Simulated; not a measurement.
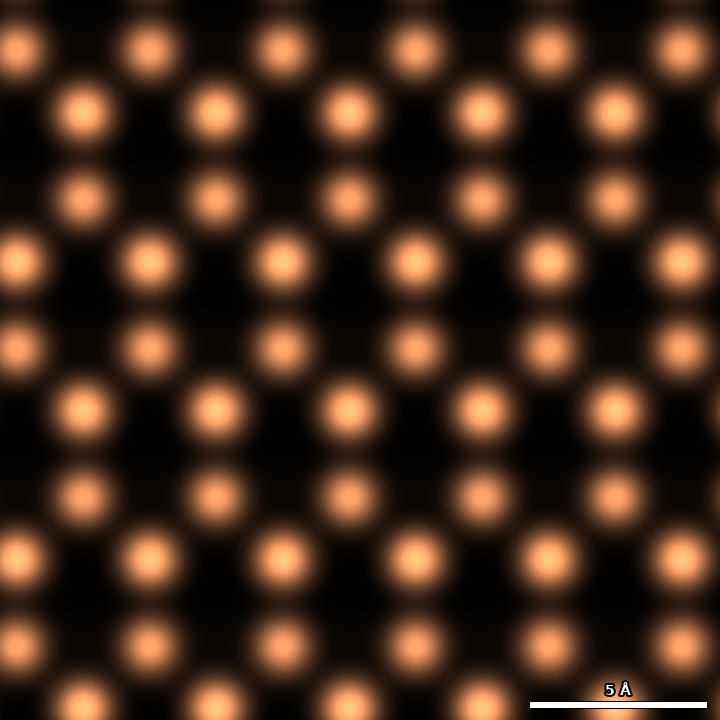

HAADF-like image of BeCuGe (Amm2, No. 38). Simulation: incoherent imaging, intensity Z^1.7 per atom, probe width 1.30 Å, thin sample. Structure used: the end point of a relaxation with the program, DFT PBE, scalar-relativistic, plane waves, PAW; the starting structure was generated, so it need not be a known form of this composition.

Space group Amm2 (No. 38). a = 2.603 Å, b = 3.794 Å, c = 8.493 Å, α = 90.00°, β = 90.00°, γ = 90.00°
```tsv
atom	site	symmetry	x	y	z
Be	2a	mm2	0.0000	0.5000	0.4334
Cu	2b	mm2	0.5000	0.0000	0.3874
Ge	2b	mm2	0.5000	0.5000	0.1791
```

### Along which zone axis is the crystal seen: [011], [100], [001] or [101]? (Directions equivalent by symmetry count as one.)

[100]. The projected cells are 2.60 × 3.46 Å, 90° for [011]; 3.79 × 4.65 Å, 114° for [100]; 1.90 × 2.60 Å, 90° for [001]; 2.27 × 2.27 Å, 113° for [101], and the image repeats as the [100] one does.

The PBE cell relaxation behind this (3 atoms in its input) took 2.8 min on one thread (processor not recorded). The program was a development build.
